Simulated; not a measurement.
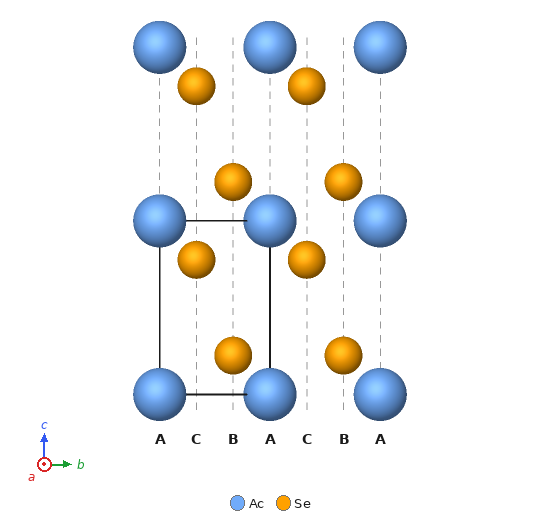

The picture looks along a close-packed row of the hexagonal mesh; c points upwards. The dashed lines mark the three columns A (0, 0), B (1/3, 2/3) and C (2/3, 1/3). The sequence starts with the first layer at or above the cell's origin.

AcSe2: the geometry relaxed at fixed volume with the program, DFT PBE, scalar-relativistic, plane waves, PAW; the starting structure was generated, so it need not be a known form of this composition.

Give the sequence of layers in one repeat, with element and column.

Answer. Ac(A) – Se(B) – Se(C) (three layers in 6.51 Å).

How are the Se layers alone stacked?

Answer. Se layers alone: BC, the hexagonal type.

Which positions between or in the Se layers do the other atoms fill?

Answer. Ac: one octahedral site (per hexagonal cell). One of the two gaps between Se layers is empty, 3.59 Å wide.

What short polytype symbol fits?

Answer. Polytype symbol 1T, the symbol of a layered MX2 polytype (number of slabs in the repeat and lattice).

Cost: the PBE fixed-volume relaxation behind this (3 atoms in its input) took 65 s of wall time on 2 threads (processor not recorded). The program was a development build.
